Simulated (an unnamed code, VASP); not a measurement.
# Cross-check of AgF between VASP and the unnamed code

One calculation is typed for both programs; each brings its own data sets. How far apart do they land? The cell is generated by rule, not measured, and may not be a known phase. The cell is taken from a series of VASP runs on this material, whose earlier steps may have relaxed, scaled or displaced it; both programs get it as it stands. Valence electrons are named where the data sets of a main pair hold unlike numbers.

Calculated with the unnamed code; plane waves, with VASP 6.6.1 beside it; band structure at PBE, spin-orbit coupling.

The structure was built from a prototype and need not be the compound's stable phase.

### Step 1. The starting structure

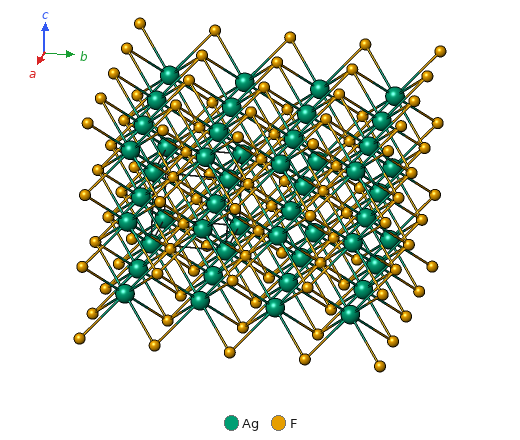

The starting structure, seen slightly off an axis (silver teal, fluorine orange). 3×3×2 cells are drawn. Some periodic images of atoms are drawn too.

As a file:

```
Ag F
1.0
     3.00684    0.00000    0.00000
     0.00000    3.00684    0.00000
     0.00000    0.00000    3.00684
Ag F
1 1
Direct
  0.00000 0.00000 0.00000
  0.50000 0.50000 0.50000
```

### Step 2. VASP: band structure, PBE, spin-orbit coupling

With cell and atoms fixed, the geometry can't cause a difference; cores, projectors, grids and the points listed under the comparison can.

Lines of VASP's logs that name or quote its potential files are left out.

INCAR

```
SYSTEM = AgF
PREC = Accurate
ENCUT = 520
EDIFF = 1E-06
NELM = 100
ISMEAR = 0
SIGMA = 0.02
LREAL = .FALSE.
ALGO = Normal
GGA = PE
LNONCOLLINEAR = .TRUE.
MAGMOM = 0 0 0 0 0 0
NBANDS = 30
GGA_COMPAT = .FALSE.
LASPH = .TRUE.
LSORBIT = .TRUE.
LMAXMIX = 4
LORBIT = 11
LWAVE = .FALSE.
LCHARG = .FALSE.
KPAR = 4
ISIF = 2
```

POSCAR

```
AgF
1.0
    3.0068400000      0.0000000000      0.0000000000
    0.0000000000      3.0068400000      0.0000000000
    0.0000000000      0.0000000000      3.0068400000
Ag F
1 1
Direct
    0.0000000000      0.0000000000      0.0000000000
    0.5000000000      0.5000000000      0.5000000000
```

KPOINTS

```
Automatic mesh
0
Gamma
10 10 10
0 0 0
```

KPOINTS_OPT

```
Line mode
16
Line-mode
Reciprocal
  0.00000000   0.00000000   0.00000000 GAMMA
  0.00000000   0.50000000   0.00000000 X

  0.00000000   0.50000000   0.00000000 X
  0.50000000   0.50000000   0.00000000 M

  0.50000000   0.50000000   0.00000000 M
  0.00000000   0.00000000   0.00000000 GAMMA

  0.00000000   0.00000000   0.00000000 GAMMA
  0.50000000   0.50000000   0.50000000 R

  0.50000000   0.50000000   0.50000000 R
  0.00000000   0.50000000   0.00000000 X

  0.50000000   0.50000000   0.00000000 M
  0.50000000   0.50000000   0.50000000 R
```

Potentials, in the order of the species: Ag and F (PBE family, release 64).

Run with:

```sh
mpirun -np 4 vasp_ncl
```

Numbers of over 12 decimals in the logs are rounded to 6 here.

The program printed:

```text
[banner, memory and clock lines left out]
running    4 mpi-ranks, on    1 nodes
 distrk:  each k-point on    1 cores,    4 groups
 distr:  one band on    1 cores,    1 groups

 POSCAR found type information on POSCAR AgF
 POSCAR found :  2 types and       2 ions
 LDA part: xc-table for (Slater+PW92), standard interpolation
 POSCAR, INCAR and KPOINTS ok, starting setup
 FFT: planning ... GRIDC
 FFT: planning ... GRID_SOFT
 FFT: planning ... GRID
 WAVECAR not read
 entering main loop
       N       E                     dE             d eps       ncg     rms          rms(c)
DAV:   1     0.130261675647E+03    0.13026E+03   -0.94530E+03  3368   0.118E+03
DAV:   2    -0.139409097218E+01   -0.13166E+03   -0.12291E+03  3768   0.308E+02
DAV:   3    -0.731047950778E+01   -0.59164E+01   -0.58633E+01  3860   0.670E+01
DAV:   4    -0.734208951967E+01   -0.31610E-01   -0.31605E-01  3648   0.515E+00
DAV:   5    -0.734229085731E+01   -0.20134E-03   -0.20134E-03  3762   0.419E-01    0.622E+00
DAV:   6    -0.645336909470E+01    0.88892E+00   -0.23180E+00  3706   0.216E+01    0.485E+00
DAV:   7    -0.640107172900E+01    0.52297E-01   -0.31012E-01  3480   0.790E+00    0.262E+00
DAV:   8    -0.639033041786E+01    0.10741E-01   -0.11593E-01  3558   0.340E+00    0.667E-01
DAV:   9    -0.638614082191E+01    0.41896E-02   -0.63435E-03  4194   0.129E+00    0.166E-01
DAV:  10    -0.638615863457E+01   -0.17813E-04   -0.16686E-03  3492   0.378E-01    0.622E-02
DAV:  11    -0.638616815811E+01   -0.95235E-05   -0.10525E-05  3690   0.327E-02    0.310E-02
DAV:  12    -0.638617836197E+01   -0.10204E-04   -0.58789E-06  3460   0.259E-02    0.556E-03
DAV:  13    -0.638617822881E+01    0.13316E-06   -0.34671E-07  2108   0.725E-03
   1 F= -.63861782E+01 E0= -.63861015E+01  d E =-.153373E-03  mag=    -0.0000    -0.0000    -0.0000
 Start KPOINTS_OPT (optional k-point list driver)
k-point batch [1-56\96]
       N       E                     dE             ncg
DAV:   1     0.698647266253E+04   -0.13318E+05     3368
DAV:   2    -0.256711828992E+03   -0.72432E+04     3788
DAV:   3    -0.571923930476E+03   -0.31521E+03     3826
DAV:   4    -0.573598865913E+03   -0.16749E+01     3612
DAV:   5    -0.573610645457E+03   -0.11780E-01     3768
DAV:   6    -0.573610798960E+03   -0.15350E-03     3618
DAV:   7    -0.573610801368E+03   -0.24079E-05     3070
DAV:   8    -0.573610801526E+03   -0.15829E-06     2270
k-point batch [57-96\96]
       N       E                     dE             ncg
DAV:   1     0.689289818226E+04   -0.26548E+05     2424
DAV:   2     0.177424157403E+04   -0.51187E+04     2702
DAV:   3     0.154972610532E+04   -0.22452E+03     2670
DAV:   4     0.154853162648E+04   -0.11945E+01     2646
DAV:   5     0.154852333785E+04   -0.82886E-02     2664
DAV:   6     0.154852323164E+04   -0.10622E-03     2622
DAV:   7     0.154852323000E+04   -0.16331E-05     2070
DAV:   8     0.154852322987E+04   -0.12968E-06     1644
```

From OUTCAR (step 2):

```text
ion  position               nearest neighbor table
   1  0.000  0.000  0.000-   2 2.60   2 2.60   2 2.60   2 2.60   2 2.60   2 2.60   2 2.60   2 2.60

  LATTYP: Found a simple cubic cell.
 ALAT       =     3.0068400000

 Subroutine GETGRP returns: Found 48 space group operations
 (whereof 48 operations were pure point group operations)

The static configuration has the point symmetry O_h .

 Found     56 irreducible k-points:

   k-points           NKPTS =     56   k-points in BZ     NKDIM =     56   number of bands    NBANDS=     30

   dimension x,y,z NGX =    24 NGY =   24 NGZ =   24
   dimension x,y,z NGXF=    48 NGYF=   48 NGZF=   48

   ENCUT  =  520.0 eV  38.22 Ry    6.18 a.u.   5.59  5.59  5.59*2*pi/ulx,y,z

   NELECT =      18.0000    total number of electrons

 k-points in reciprocal lattice and weights: Automatic mesh
   0.00000000  0.00000000  0.00000000       0.001
   0.10000000  0.00000000  0.00000000       0.006
   0.20000000  0.00000000  0.00000000       0.006
   0.30000000  0.00000000  0.00000000       0.006
   0.40000000  0.00000000  0.00000000       0.006
   0.50000000  0.00000000  0.00000000       0.003
   0.10000000  0.10000000  0.00000000       0.012
   0.20000000  0.10000000  0.00000000       0.024
   0.30000000  0.10000000  0.00000000       0.024
[...]
0.50000000  0.50000000  0.40000000       0.006
   0.50000000  0.50000000  0.50000000       0.001

 average (electrostatic) potential at core
       1 -72.6290       2 -74.3675

 E-fermi :   3.6867

 k-point     1 :       0.0000    0.0000    0.0000
  band No.  band energies     occupation
    ...
     16       2.7175      1.00000
     17       3.0448      1.00000
     18       3.0448      1.00000
     19       3.0833      1.00000
     20       3.0833      1.00000
     21      19.8387      0.00000
     22      19.8387      0.00000
     23      20.3101      0.00000
     24      20.3101      0.00000
     25      20.3101      0.00000
    ...

 k-point     2 :       0.1000    0.0000    0.0000
  band No.  band energies     occupation
    ...
     16       2.7936      1.00000
     17       3.0884      1.00000
     18       3.0884      1.00000
     19       3.5775      1.00000
     20       3.5775      1.00000
     21      18.0977      0.00000
     22      18.0977      0.00000
     23      20.1169      0.00000
     24      20.1169      0.00000
     25      20.2593      0.00000
    ...

 k-point     3 :       0.2000    0.0000    0.0000
  band No.  band energies     occupation
    ...
     14       2.7941      1.00000
     15       2.9686      1.00000
     16       2.9686      1.00000
     17       3.2064      1.00000
     18       3.2064      1.00000
     19       4.5775      0.00000
     20       4.5775      0.00000
     21      15.7764      0.00000
     22      15.7764      0.00000
     23      20.1168      0.00000
    ...

  Total        0.3091937      0.3091937      0.3091937      0.0000000      0.0000000     -0.0000000
  in kB       18.2225946     18.2225946     18.2225946      0.0000000      0.0000000     -0.0000000
  external PRESSURE =      18.2225946 kB  Pullay stress =       0.0000000 kB

  energy-cutoff  :      520.00
  volume of cell :       27.19
      direct lattice vectors                 reciprocal lattice vectors
     3.006840000  0.000000000  0.000000000     0.332575062  0.000000000  0.000000000
     0.000000000  3.006840000  0.000000000     0.000000000  0.332575062  0.000000000
     0.000000000  0.000000000  3.006840000     0.000000000  0.000000000  0.332575062

 POSITION                                       TOTAL-FORCE (eV/Angst)
 -----------------------------------------------------------------------------------
      0.00000      0.00000      0.00000         0.000000      0.000000      0.000000
      1.50342      1.50342      1.50342         0.000000      0.000000      0.000000
 -----------------------------------------------------------------------------------
    total drift:                                0.000000     -0.000000     -0.000000

  FREE ENERGIE OF THE ION-ELECTRON SYSTEM (eV)
  ---------------------------------------------------
  free  energy   TOTEN  =        -6.3861782288 eV

  energy  without entropy=       -6.3860248555  energy(sigma->0) =       -6.38610154

 Spin-Orbit-Coupling matrix elements
 Ion:    1  E_soc:     -0.0405338
 Ion:    2  E_soc:     -0.0006577

 total charge
# of ion       s       p       d       tot
------------------------------------------
    1        0.172   0.126   9.374   9.671
    2        1.747   4.262   0.000   6.009
--------------------------------------------------
tot          1.918   4.388   9.374  15.680

 magnetization (x)
# of ion       s       p       d       tot
------------------------------------------
    1       -0.000   0.000   0.000  -0.000
    2        0.000   0.000   0.000   0.000
--------------------------------------------------
tot         -0.000   0.000   0.000  -0.000

 magnetization (y)
# of ion       s       p       d       tot
------------------------------------------
    1       -0.000   0.000   0.000  -0.000
    2        0.000   0.000   0.000   0.000
--------------------------------------------------
tot         -0.000   0.000   0.000  -0.000

 magnetization (z)
# of ion       s       p       d       tot
------------------------------------------
    1        0.000   0.000  -0.000   0.000
    2        0.000  -0.000   0.000  -0.000
--------------------------------------------------
tot          0.000  -0.000  -0.000   0.000

[... 3 further parts left out ...]
```

The run ends at a pressure of 1.82 GPa.

### Step 3. The unnamed code: band structure, PBE, spin-orbit coupling

The unnamed code runs on its fully relativistic PAW (standard-fr) files.

The same cell, functional, mesh and smearing now go to the unnamed code, which takes its cutoff from its data sets.

input.yaml

```yaml
crystal:
  lattice:
    - [3.00684, 0.0, 0.0]
    - [0.0, 3.00684, 0.0]
    - [0.0, 0.0, 3.00684]
  atoms:
    - { symbol: Ag, position: [0.0, 0.0, 0.0] }
    - { symbol: F, position: [0.5, 0.5, 0.5] }
hamiltonian:
  xc: pbe
  pseudopotentials: { kind: paw_fr }
magnetization:
  noncollinear: true
  spin_orbit: true
kpoints:
  mp_grid: { grid: [10, 10, 10] }
  band_path:
    path:
      - [0.0, 0.0, 0.0]
      - [0.0, 0.1, 0.0]
      - [0.0, 0.2, 0.0]
      - [0.0, 0.3, 0.0]
      - [0.0, 0.43333, 0.0]
      - [0.0, 0.5, 0.0]
      - [0.1, 0.5, 0.0]
      - [0.2, 0.5, 0.0]
      - [0.33333, 0.5, 0.0]
      - [0.43333, 0.5, 0.0]
      - [0.5, 0.5, 0.0]
      - [0.36667, 0.36667, 0.0]
      - [0.26667, 0.26667, 0.0]
      - [0.16667, 0.16667, 0.0]
      - [0.06667, 0.06667, 0.0]
      - [0.03333, 0.03333, 0.03333]
      - [0.13333, 0.13333, 0.13333]
      - [0.23333, 0.23333, 0.23333]
      - [0.33333, 0.33333, 0.33333]
      - [0.46667, 0.46667, 0.46667]
      - [0.46667, 0.5, 0.46667]
      - [0.36667, 0.5, 0.36667]
      - [0.23333, 0.5, 0.23333]
      - [0.13333, 0.5, 0.13333]
      - [0.03333, 0.5, 0.03333]
      - [0.5, 0.5, 0.03333]
      - [0.5, 0.5, 0.16667]
      - [0.5, 0.5, 0.26667]
      - [0.5, 0.5, 0.36667]
      - [0.5, 0.5, 0.5]
    npoints: 1
scf:
  occupations: { method: gaussian, width: 0.02 }
  n_extra_bands: 14
output:
  forces: true
  stress: true
  eigenvalues: true
  write_density: true
  write_potential: true
  elf: true
  volumetric_format: npy
```

Run with:

```sh
dft run input.yaml --threads 2 --pin off --max-ram 4608MiB --backend cpu --events-out ev --progress --plain --runs-dir out
```

The program printed:

```text
scf.n_extra_bands = 14 over 26 filled bands (N_el = 26.0): the run solves 40 bands
Engine: dft, x86_64-unknown-linux-gnu
Pseudopotentials: kind: paw_fr
Pseudopotential: Ag, paw_fr, valence charge 19, recommended cutoff 420 eV (normal), Ag.paw#standard-fr
Pseudopotential: F, paw_fr, valence charge 7, recommended cutoff 420 eV (normal), F.paw#standard-fr
Functional definition: PBE
  parameter kappa = 0.804
  parameter beta = 0.066725
  exchange = pbe_x(kappa = kappa, mu = beta*pi^2/3)
  correlation = pbe_c(beta = beta)
non-collinear run that drives no moment, with spin-orbit: no starting moment large enough to seed its density (crystal.atoms[].spin), no starting occupations that ask for one, no magnetisation constraint and no magnetic field, so the semilocal B_xc is pinned to zero
Crystal: 2 atoms, lattice volume = 27.185 Å³
Basis set: ecut = 420 eV, 515 PW (Γ), exchange–correlation on 48×48×48 points (8 copies of the dense FFT grid, shifted against one another)
Bands: 40, of which v1, the nominal top of the filled ones, is band 26 counted from 1 (25 counted from 0)
Symmetry: 48 space group operations + 48 with time reversal
Magnetic group: BNS 221.93 (UNI 1595), of the structure as read, at distance tolerance 3.0e-5 Å
k-points: 56 of 1000
Projection manifold: j_resolved (fully-relativistic pseudo-atomic orbitals)
Non-local potential: Ag, projectors of the file, l = 0: 3, l = 1: 4, l = 2: 4, l = 3: 2
Non-local potential: F, projectors of the file, l = 0: 2, l = 1: 4, l = 2: 2
PAW form: soft (Blöchl's): semilocal exchange-correlation on the pseudo side does not see the compensation charge
PAW one-centre angular grid: Ag, 590 points (default); XC on 96 Gauss nodes
PAW one-centre angular grid: F, 110 points (default); XC on 64 Gauss nodes
Initial density: superposition of atomic densities (chi_scale 0.1, normalization cell, long waves kept (reshape's long-wave potential 0.00 eV rms))
Initial wavefunctions: pseudopotential atomic-orbital guess
Functional: x = pbe(κ = 0.804, μ = 0.219515), c = pbe(β = 0.066725)
SCF iter   1: F=—  HF=-8404.715376 eV  |F-HF|=—  |Δ(HF+E_count)|=         —  Δρ=2.75e-1  dr2=1.91e1  dr2_m=0.00e0 (ungated)  ethr=3.10e-3  |M|=0.00e0 ∫|m|=0.00e0 μB  |m|>n=0.0e0 m-floor=0.0e0 τ_xc=0.0e0  β_m=0.30  ⟨swp⟩=6.8  Hψ=5196  notcnv=0  defer=136
preconditioner: auto → none  [insulator: Δε(μ)=0.053 eV  Ē_g=19.224 eV  σ=0.020 eV  W_gap=0.73  n_scr=6 (ndim 8)  ℏωp=30.2 eV  f_vac=0.000  D(μ)=0.72/eV (n_scr^D=6)  ε∞_Penn≈3.5]
SCF iter   2: F=—  HF=-8400.526311 eV  |F-HF|=—  |Δ(HF+E_count)|=    4.19e0  Δρ=8.31e-2  dr2=1.12e0  dr2_m=0.00e0 (ungated)  ethr=3.10e-3  |M|=0.00e0 ∫|m|=0.00e0 μB  |m|>n=0.0e0 m-floor=0.0e0 τ_xc=0.0e0  β_m=0.27  ⟨swp⟩=3.8  Hψ=2548  notcnv=0  defer=460
SCF iter   3: F=—  HF=-8400.275814 eV  |F-HF|=—  |Δ(HF+E_count)|=   2.50e-1  Δρ=2.43e-2  dr2=7.35e-2  dr2_m=0.00e0 (ungated)  ethr=3.10e-3  |M|=0.00e0 ∫|m|=0.00e0 μB  |m|>n=0.0e0 m-floor=0.0e0 τ_xc=0.0e0  β_m=0.44  ⟨swp⟩=2.4  Hψ=1902  notcnv=0  defer=458
SCF iter   4: F=—  HF=-8400.289144 eV  |F-HF|=—  |Δ(HF+E_count)|=   1.33e-2  Δρ=8.23e-3  dr2=7.95e-3  dr2_m=0.00e0 (ungated)  ethr=2.83e-4  |M|=0.00e0 ∫|m|=0.00e0 μB  |m|>n=0.0e0 m-floor=0.0e0 τ_xc=0.0e0  β_m=0.63  ⟨swp⟩=2.0  Hψ=2011  notcnv=0  defer=458
SCF iter   5: F=—  HF=-8400.293096 eV  |F-HF|=—  |Δ(HF+E_count)|=   3.95e-3  Δρ=5.60e-3  dr2=6.97e-3  dr2_m=0.00e0 (ungated)  ethr=3.06e-5  |M|=0.00e0 ∫|m|=0.00e0 μB  |m|>n=0.0e0 m-floor=0.0e0 τ_xc=0.0e0  β_m=0.55  ⟨swp⟩=2.2  Hψ=1794  notcnv=0  defer=458
SCF iter   6: F=—  HF=-8400.291752 eV  |F-HF|=—  |Δ(HF+E_count)|=   1.34e-3  Δρ=2.03e-3  dr2=9.97e-4  dr2_m=0.00e0 (ungated)  ethr=2.68e-5  |M|=0.00e0 ∫|m|=0.00e0 μB  |m|>n=0.0e0 m-floor=0.0e0 τ_xc=0.0e0  β_m=0.77  ⟨swp⟩=2.6  Hψ=1479  notcnv=0  defer=458
SCF iter   7: F=—  HF=-8400.291555 eV  |F-HF|=—  |Δ(HF+E_count)|=   1.97e-4  Δρ=4.55e-4  dr2=5.40e-5  dr2_m=0.00e0 (ungated)  ethr=3.84e-6  |M|=0.00e0 ∫|m|=0.00e0 μB  |m|>n=0.0e0 m-floor=0.0e0 τ_xc=0.0e0  β_m=0.89  ⟨swp⟩=2.3  Hψ=1291  notcnv=0  defer=458
SCF iter   8: F=—  HF=-8400.291556 eV  |F-HF|=—  |Δ(HF+E_count)|=   1.26e-6  Δρ=9.96e-5  dr2=2.68e-6  dr2_m=0.00e0 (ungated)  ethr=2.08e-7  |M|=0.00e0 ∫|m|=0.00e0 μB  |m|>n=0.0e0 m-floor=0.0e0 τ_xc=0.0e0  β_m=0.94  ⟨swp⟩=2.5  Hψ=1324  notcnv=0  defer=458
SCF iter   9: F=-8400.291556 eV  HF=-8400.291556 eV  |F-HF|=2.11e-8  |Δ(HF+E_count)|=   6.03e-7  Δρ=1.05e-5  dr2=2.98e-8  dr2_m=0.00e0 (ungated)  ethr=3.85e-10  |M|=0.00e0 ∫|m|=0.00e0 μB  |m|>n=0.0e0 m-floor=0.0e0 τ_xc=0.0e0  ⟨swp⟩=11.3  Hψ=8064  notcnv=0
SCF 1 converged in 9 iterations: F = -8400.291556 eV  dr2 = 2.98e-8
  greatest PAW one-centre occupation: 1.000 electrons in one spin orbital (limit 2), on the Ag atom at site 0 (counted from 0), in its partial waves of l = 0
NSCF: frozen V_eff on 30 k-points
SCF converged after 9 iterations
Magnetization: |M| = 0.0000 μB,  M = (+0.0000, +0.0000, +0.0000) μB
Absolute magnetization: 0.0000 μB (∫|m|)
  site 0: m = (+0.0000, +0.0000, +0.0000) μB, |m| = 0.0000 μB  (R = 1.07 Å)
  site 1: m = (+0.0000, +0.0000, +0.0000) μB, |m| = 0.0000 μB  (R = 1.07 Å)
Free energy (F): -8400.291556 eV
Harris-Foulkes:  -8400.291556 eV  (|F-HF|=2.11e-8)
Internal energy: -8400.291403 eV  (E = F + TS)
E sigma→0 (E₀):  -8400.291479 eV
Entropy (-TS):   -0.000153 eV (-0.077 meV/atom)
Fermi energy:    10.233840 eV
--- Per-component energies (eV) ---
  E_band       = -305.118604
  E_kinetic    = 733.822566
  E_local      = -2869.590539  (includes V_loc(G=0)·N_el)
  E_nonlocal   = 156.180365
  E_hartree    = 1245.271015
  E_xc         = -262.579354
  E_vxc        = -334.293431  (∫ρ·V_xc dr)
  E_paw        = -4107.138037  (= ΣΔE_a)
  E_vpaw       = -481.774300  (= ΣTr[D̂ρ^β])
  E_aug_tail   = 0.002413  (compensation charges beyond the density's cutoff)
  E_ewald      = -3296.259831
  E_smearing   = -0.000153  (= −TS)
  E_closure    = -0.000000  (closes the sum)
  Σ components = -8400.291556   (vs F -8400.291556, Δ=0.00e0)
--- Forces (eV/Å), atoms counted from 1 ---
  atom   1  Ag    -0.00000000     0.00000000     0.00000000
  atom   2  F      0.00000000    -0.00000000    -0.00000000
  max |Σ_I F_I| component: 4.31e-29 eV/Å
--- Stress (GPa, compression-positive) ---
        2.156385      -0.000000       0.000000
        0.000000       2.156385       0.000000
        0.000000       0.000000       2.156385
  P = ⅓ Tr σ = 2.1564 GPa (21.564 kbar)
--- Band table (eV; the first three rows and the last of 56) ---
  k-point 0: bands = [... 22 lower, 9.2658, 9.2658, 9.5935, 9.5935, 9.6395, 9.6395, 26.3849, 26.3849, ... 10 higher]
  k-point 1: bands = [... 22 lower, 9.3417, 9.3417, 9.6370, 9.6370, 10.1322, 10.1322, 24.6412, 24.6412, ... 10 higher]
  k-point 2: bands = [... 22 lower, 9.5160, 9.5160, 9.7543, 9.7543, 11.1309, 11.1309, 22.3238, 22.3238, ... 10 higher]
  k-point 55: bands = [... 22 lower, 10.2392, 10.2392, 10.2833, 10.2833, 18.1050, 18.1050, 18.7078, 18.7078, ... 10 higher]
```

It took 5.2 s on 2 threads of Intel Xeon Platinum 8488C (Sapphire Rapids), shared host; peak memory 0.49 GiB; 10 s of CPU time.

Reading the cycles: dr2 is the Hartree energy of the density residual (eV), the measure of convergence; HF is the Harris–Foulkes estimate of the energy, which meets the free energy F at convergence.

### Step 4. Differences

Known differences besides the potentials themselves: spin-orbit coupling enters by fully relativistic files in the unnamed code and inside the spheres in VASP; the data sets hold 26 valence electrons in the unnamed code (on its fully relativistic PAW (standard-fr) files) and 18 in VASP; the cutoff is 420 eV in the unnamed code and 520 eV in VASP. Total energies have different zeros and are not compared.

Both answers:

| quantity | unnamed code | VASP | difference |
| --- | --- | --- | --- |
| pressure (GPa) | 2.16 | 1.82 | +0.33 |
| pressure without the unnamed code's Pulay correction (GPa) | 1.62 | 1.82 | -0.20 |

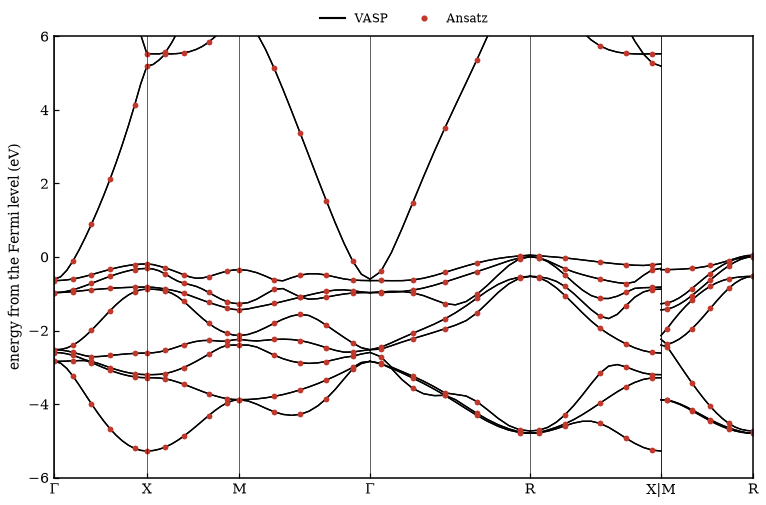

Bands from VASP (lines) and levels from the unnamed code (dots). Dots without a line are higher empty bands that the VASP plot leaves out.

Levels from 3 eV below to 2 eV above the Fermi level differ by 2 meV r.m.s. and 9 meV at most; each VASP level is matched to the nearest of the unnamed code, which flatters the figure a little. The unnamed code's pressure holds a Pulay correction of 0.53 GPa; VASP's holds none.

### Step 5. What came out

```json
{
 "r.m.s. difference of levels near the Fermi level (band structure, PBE, spin-orbit coupling)": "1.8 meV"
}
```

What this shows: The r.m.s. difference of levels near the Fermi level is 1.8 meV (band structure, PBE, spin-orbit coupling), within the 80 meV picked in this series as the mark of a large difference. The data sets hold unlike numbers of valence electrons (26 in the unnamed code and 18 in VASP), so part of the differences comes from the potentials. 1 further run of this series is not shown here. Such differences can come from data sets, numerical settings and the points named under the comparisons, not from the functional's error against experiment.

[Lines on the potential files, build, host, timing and source positions are cut from VASP's logs without a mark.]

[Logs are printed without paths, hosts, clocks, repeated set-up lines and the standing remarks that a program may print on its own settings, such as how far it seeks lower states.]

[Hosts, paths, dates, database ids (printed as entryN), source tags and the programs' standing remarks are cut or masked in the printed files.]
